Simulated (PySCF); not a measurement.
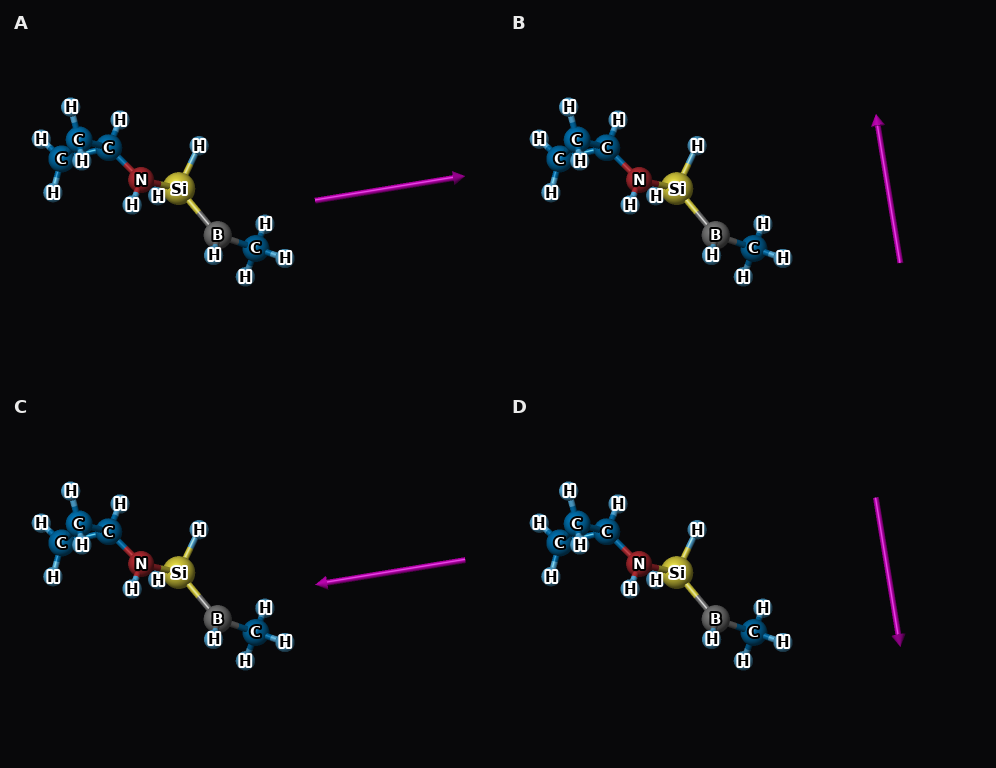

The same molecule four times, each with an arrow. The computed structure is the end point of a GFN2-xTB optimisation. No frequency run is at hand to confirm it as a minimum. Level of theory: PBE0/def2-SVPD, gas phase (PySCF 2.14.0).

> Which arrow points along the dipole moment, from the negative to the positive end?

D. The dipole moment is 0.98 D.

The geometry is semi-empirical. Around B, Si such bond lengths and angles can be off by a tenth of an ångström or more and by several degrees, and values that hang on the shape move with them.

Timing: the TDDFT PBE0/def2-SVPD run behind this (19 atoms in its input) took 74 s of wall time on one thread of Intel Xeon at 2.7 GHz, with a peak memory of 0.96 GiB. The host was shared with other jobs.
